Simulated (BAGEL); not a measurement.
# Si2H4F2 (SMILES F[SiH2][SiH2]F): HF/6-31G(d) (density fitting with qzvpp-jkfit, spherical functions)

Aim: the electronic atomisation energy of Si2H4F2 at HF/6-31G* (density fitting with qzvpp-jkfit, spherical functions), from 4 runs. 

The calculation is run with BAGEL 1.2.2.

17 further runs of the same task are left out: 17 set aside as unsound or not needed.

## 1. Starting point

The species is Si2H4F2 (8 atoms), meant as a singlet with charge 0. SMILES: `F[SiH2][SiH2]F`. The coordinates come from a PBE0-D4/def2-TZVP relaxation. This is one conformer, not always the lowest.

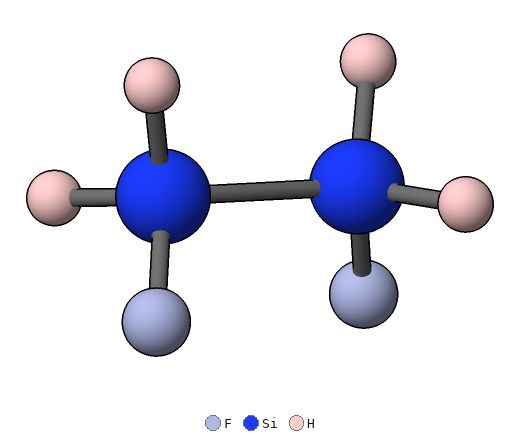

Viewed from a chosen angle; fluorine light blue, silicon blue, hydrogen pink.

## 2. The energy at HF/6-31G(d) (density fitting with qzvpp-jkfit, spherical functions)

Input file job.json:

```json
{ "bagel": [

{
  "title": "molecule",
  "basis": "6-31gs.json",
  "df_basis": "qzvpp-jkfit",
  "angstrom": true,
  "geometry": [
    { "atom": "F", "xyz": [   -1.934800,    1.205800,   -0.274500 ] },
    { "atom": "Si", "xyz": [   -0.357800,    1.128100,    0.012400 ] },
    { "atom": "Si", "xyz": [    0.358600,   -1.109600,    0.044100 ] },
    { "atom": "F", "xyz": [    0.281000,   -1.742000,   -1.428800 ] },
    { "atom": "H", "xyz": [    0.340100,    1.914200,   -1.037000 ] },
    { "atom": "H", "xyz": [   -0.099800,    1.743700,    1.341600 ] },
    { "atom": "H", "xyz": [    1.774800,   -1.164000,    0.495400 ] },
    { "atom": "H", "xyz": [   -0.477100,   -1.941900,    0.946800 ] }
  ]
},
{ "title": "hf" },
{ "title": "print", "file": "orbitals.molden", "orbitals": true }

]}
```

The basis set 6-31G* is read from a file made from the Basis Set Exchange's data (not shown).

On the command line:

```sh
BAGEL_NUM_THREADS=1 BAGEL job.json > job.out
```

Output:

```text
* using 1 threads per process

  ===============================================================
  ===============================================================

  *** Geometry ***

  { "atom" : "F", "xyz" : [     -3.656242,      2.278632,     -0.518730 ] },
  { "atom" : "Si", "xyz" : [     -0.676144,      2.131800,      0.023433 ] },
  { "atom" : "Si", "xyz" : [      0.677656,     -2.096840,      0.083337 ] },
  { "atom" : "F", "xyz" : [      0.531013,     -3.291903,     -2.700041 ] },
  { "atom" : "H", "xyz" : [      0.642696,      3.617314,     -1.959646 ] },
  { "atom" : "H", "xyz" : [     -0.188595,      3.295115,      2.535257 ] },
  { "atom" : "H", "xyz" : [      3.353886,     -2.199641,      0.936170 ] },
  { "atom" : "H", "xyz" : [     -0.901588,     -3.669659,      1.789193 ] },

  Number of auxiliary basis functions:      482

  Since a DF basis is specified, we compute 2- and 3-index integrals:
    o Being stored without compression. Storage requirement is 0.020 GB

  Number of basis functions:       72
  Number of electrons      :       50

    * METHOD: MOLECULE                             0.24

  *** RHF ***

  === Nuclear Repulsion ===
   221.6050319839

      * DIIS with orbital gradients will be used.

  === RHF iteration (6-31gs.json) ===
      0       -778.90164505          0.02322310           0.07
      1       -779.05199863          0.01514632           0.07
      2       -779.13942268          0.00132742           0.07
      3       -779.14066007          0.00016027           0.07
      4       -779.14068143          0.00003318           0.07
      5       -779.14068245          0.00000740           0.07
      6       -779.14068250          0.00000229           0.07
      7       -779.14068251          0.00000059           0.08
      8       -779.14068251          0.00000015           0.07
      9       -779.14068251          0.00000004           0.07
     10       -779.14068251          0.00000001           0.07
    * SCF iteration converged.

    * Permanent dipole moment:
           (   -0.561457,    -0.188298,    -0.597365) a.u.

    * METHOD: HF                                   0.93

    * METHOD: PRINT                                0.01

  ===============================================================
```

It took 1.4 s on 1 thread of Arm Neoverse V2, shared host; peak memory 0.1 GiB.

## 3. The F atom

Input file input.json:

```json
{ "bagel" : [

{
  "title" : "molecule",
  "basis" : "6-31gs.json",
  "df_basis" : "qzvpp-jkfit",
  "angstrom" : true,
  "geometry" : [
    { "atom" : "F", "xyz" : [    0.000000,    0.000000,    0.000000 ] }
  ]
},
{
  "title" : "uhf",
  "charge" : 0,
  "nopen" : 1
},
{
  "title" : "print",
  "file" : "orbitals.molden",
  "orbitals" : true
}

]}
```

The basis set 6-31G* is read from a file made from the Basis Set Exchange's data (not shown).

Run the same way, it converges to -99.36340 Eh (log not shown).

## 4. The H atom at the same level

Input file hf.json:

```json
{ "bagel": [

{
  "title": "molecule",
  "basis": "6-31gs.json",
  "df_basis": "qzvpp-jkfit",
  "angstrom": "true",
  "geometry": [
    { "atom": "H", "xyz": [    0.000000,    0.000000,    0.000000 ] }
  ]
},
{
  "title": "uhf",
  "nopen": 1
},
{
  "title": "print",
  "file": "orbitals.molden",
  "orbitals": "true"
}

]}
```

The basis set 6-31G* is read from a file made from the Basis Set Exchange's data (not shown).

Run the same way, it converges to -0.49823 Eh (log not shown).

## 5. The Si atom, same level

Input file input.json:

```json
{ "bagel": [

{
  "title": "molecule",
  "basis": "6-31gs.json",
  "df_basis": "qzvpp-jkfit",
  "angstrom": true,
  "geometry": [
    { "atom": "Si", "xyz": [       0.000000,       0.000000,       0.000000 ] }
  ]
},

{
  "title": "uhf",
  "nopen": 2
},

{
  "title": "print",
  "file": "orbitals.molden",
  "orbitals": true
}

]}
```

The basis set 6-31G* is read from a file made from the Basis Set Exchange's data (not shown).

Run the same way, it converges to -288.83102 Eh (log not shown).

## 6. Summary of results

Level: HF/6-31G* (density fitting with qzvpp-jkfit, spherical functions).

```
                     quantity          value
       molecule: total energy  -779.14068 Eh
      molecule: dipole moment         2.14 D
        molecule: HOMO energy      -11.35 eV
        molecule: LUMO energy        2.67 eV
      molecule: HOMO–LUMO gap       14.02 eV
         F atom: total energy   -99.36340 Eh
        F atom: dipole moment         0.00 D
                 F atom: ⟨S²⟩          0.753
         H atom: total energy    -0.49823 Eh
        H atom: dipole moment         0.00 D
                 H atom: ⟨S²⟩          0.750
        Si atom: total energy  -288.83102 Eh
       Si atom: dipole moment         0.00 D
                Si atom: ⟨S²⟩          2.006
electronic atomisation energy      20.651 eV
```

In words: Taking the molecule apart into free atoms costs 20.65 eV (476 kcal/mol), before zero-point energy and without spin-orbit coupling. Hartree–Fock lacks the correlation of the bonding pairs, which as a rule makes this value much too low; in minimal bases other errors can mask that.
